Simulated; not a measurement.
## Run report: Cl, single-point calculation

System: Cl (Fd-3m, 2 atoms in the cell).
Method: DFT, PBEsol, all-electron datasets made for the crystal.

The structure was built on a prototype by a generator; it need not be a known phase.

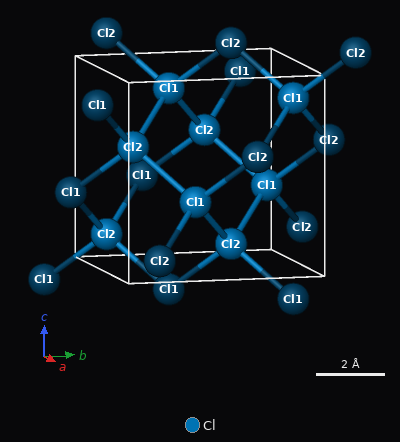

The structure as given in the input (ball-and-stick view of the cell 4 times as large as that of the calculation, set on its symmetry axes, seen slightly off an axis; neighbours outside the cell are drawn fainter; atoms are numbered from 1 in the order of the input). An atom can appear more than once, as a periodic image. Near neighbours in the periodic cell (some may lie outside the picture): Cl has 4 Cl at 2.61 Å.

### Input file
```yaml
crystal:
  lattice:
    - [0.0, 3.0184053684, 3.0184053684]
    - [3.0184053684, 0.0, 3.0184053684]
    - [3.0184053684, 3.0184053684, 0.0]
  atoms:
    - { symbol: Cl, position: [-0.125, -0.125, -0.125] }
    - { symbol: Cl, position: [0.125, 0.125, 0.125] }
kpoints:
  mp_grid: { grid: [9, 9, 9], kspacing: 0.3 }
scf:
  occupations: { method: fermi_dirac, width: 0.05 }
  max_iter: 60
hamiltonian:
  xc: pbesol
  pseudopotentials: { kind: all_electron, datasets: crystal }
output:
  forces: true
  stress: true
  eigenvalues: true
  efg: { contact_densities: true }
```

Command:
```bash
dft run input.yaml --threads 1 --pin off --max-ram 2048MiB --backend cpu --events-out ev --progress --plain --runs-dir out
```

### Log
```
Error: invalid value for `kpoints.mp_grid.kspacing`: mutually exclusive with `grid` — set one or the other
```

### Outcome

| quantity | value |
| --- | --- |
| outcome | refused by the program |
| space group (tolerance 0.01 Å) | Fd-3m (227) |
| hardware | 1 thread of Arm Neoverse V1, 112 GiB of memory available, shared host |

A setting was made wrong on purpose: a mesh with a zero or a mesh and a spacing (`kpoints.mp_grid.kspacing`). The program refused the input: “invalid value for `kpoints.mp_grid.kspacing`: mutually exclusive with `grid` — set one or the other”

Time and hardware: the run behind this (2 atoms in its input) lasted 0.18 s of wall time on one thread of Arm Neoverse V1. The machine was shared, so the time is rough. The program was a development build.
